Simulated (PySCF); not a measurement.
## A study: CH3Br, SMILES `CBr`

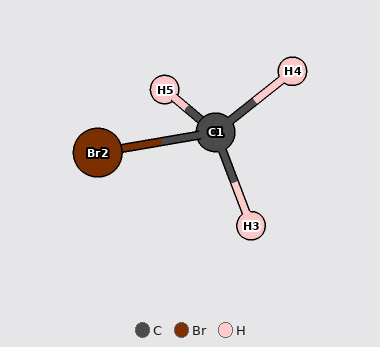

The molecule, with its atoms numbered as below. No frequency check shows the geometry to be a minimum.

Geometry (Å), atoms numbered from 1:

```
C1       1.5183   -0.0000    0.0000
Br2     -0.4193    0.0000    0.0000
H3       1.8548   -1.0114    0.2035
H4       1.8548    0.6821    0.7740
H5       1.8548    0.3294   -0.9776
```

## 1. Bonding charge

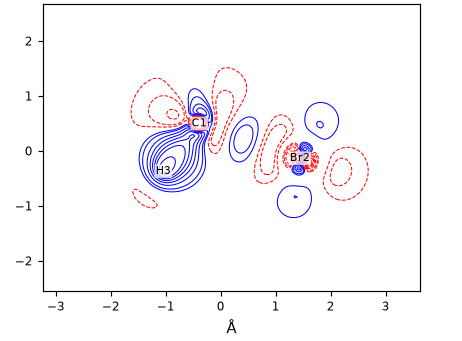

Deformation density (molecule less spherical, spin-averaged free atoms) in the plane of C1, Br2 and H3; contours at ±0.05 to ±0.8 e/Å³; solid blue lines: gain, dashed red lines: loss.

PySCF calculation, TPSS/def2-TZVP, gas phase; geometry: GFN2-xTB.

Question: How much density has each bond in this plane gained at its critical point, relative to the free atoms?

Answer: C1–H3: +0.75 e/Å³ at the bond critical point (bond length 1.08 Å, Mayer order 1.0). C1–Br2: +0.15 e/Å³ at the bond critical point (bond length 1.94 Å, Mayer order 1.0). In all, 1.1 electrons gather in the regions of gain relative to the promolecule. A small or negative value marks a very polar bond, one between electron-rich atoms, whose free-atom densities already overlap strongly, a long bond to a heavier atom, or a closed-shell contact such as a hydrogen bond.

Question: Where do the Hirshfeld charges lie?

Answer: The highest Hirshfeld charge is on H3, H4 and H5 (+0.05 e), the lowest on Br2 (−0.08 e).

| atom | charge (e) |
| --- | --- |
| C1 | −0.07 |
| Br2 | −0.08 |
| H3 | +0.05 |
| H4 | +0.05 |
| H5 | +0.05 |

## 2. Bond critical points

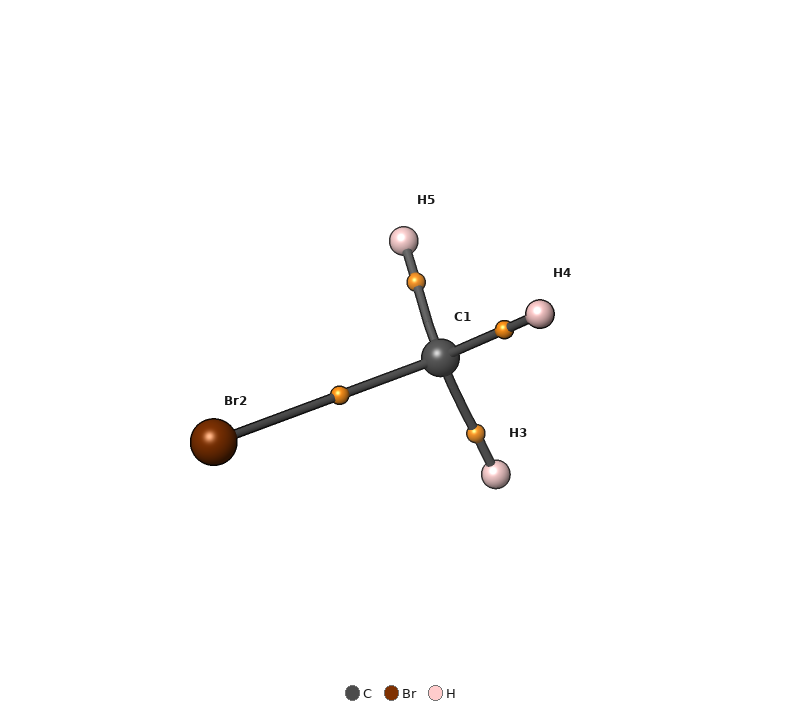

Molecular graph of the electron density (QTAIM): bond paths, bond critical points (orange), ring points (yellow, if any); weak paths are dashed.

Question: How many critical points of each kind are there, and does the count close?

Answer: 5 nuclei, 4 bond, 0 ring and 0 cage critical points: 5 − 4 + 0 − 0 = 1, as the Poincaré–Hopf relation requires.

Question: What does the calculation give at each kind of bond critical point?

Answer:
```
           bond  length (Å)  ρ (a.u.)  ∇²ρ (a.u.)     ε  H (a.u.)
C1–H3 (3 alike)       1.085     0.287       −1.01  0.02    −0.291
         C1–Br2       1.938     0.151       −0.14  0.00    −0.088
```

Question: What kind of interaction is C1–Br2?

Answer: Shared-shell (covalent): ρ = 0.151, ∇²ρ = −0.14, H = −0.088 a.u.

## 3. Local ionisation energy

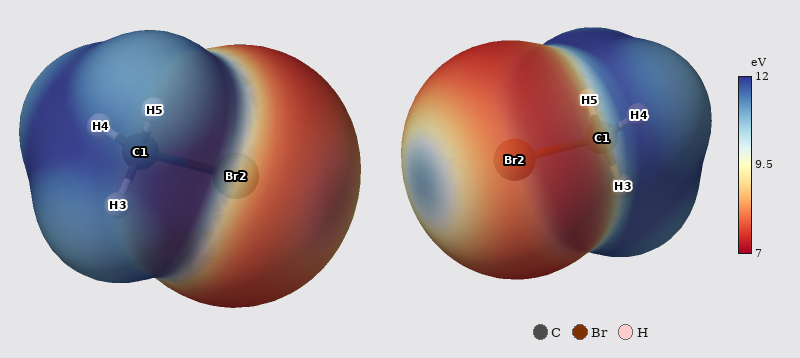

Average local ionisation energy on the surface of electron density 0.001 a.u. (back view left, front view right).

Question: Where are the most loosely bound electrons on this surface?

Answer: The lowest value is 7.5 eV, 2.3 Å from Br2, and at like points elsewhere. Further minima include 11.0 eV, 1.3 Å from H4, and at like points elsewhere. For comparison, the highest occupied orbital lies at −6.7 eV.

Question: What volume does the surface enclose, and what is the dipole moment?

Answer: About 71 Å³; the dipole moment is 1.9 D.

## 4. In an electric field

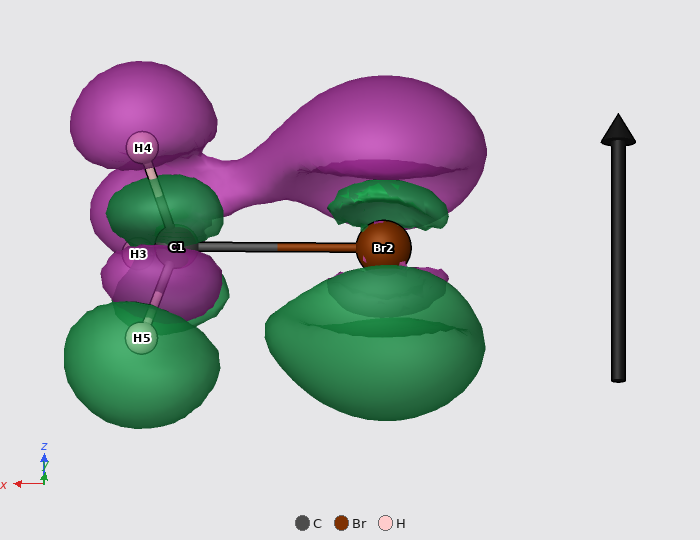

Change of the electron density in a uniform field of 0.26 V/Å along +z (arrow), surfaces at ±0.002 e/Å³ (green: gain, purple: loss).

PySCF calculation, PBE0/cc-pVTZ, gas phase; geometry: GFN2-xTB. A basis without diffuse functions makes polarisabilities too small.

Question: How large is the response?

Answer: The induced dipole is 0.32 D (along the field); α along this axis, from the fields in both directions, is 25 bohr³ (3.7 Å³).

Question: Which atoms gain and lose the most charge?

Answer: Electrons gather most on H5 (Hirshfeld charge changes by −0.008 e) and leave H4 most (+0.006 e); 0.036 electrons are displaced in all.

The PySCF runs shown took 10 s and 13 s on 1 thread of Intel(R) Xeon(R) Platinum 8375C CPU @ 2.90GHz (Ice Lake) (shared host).
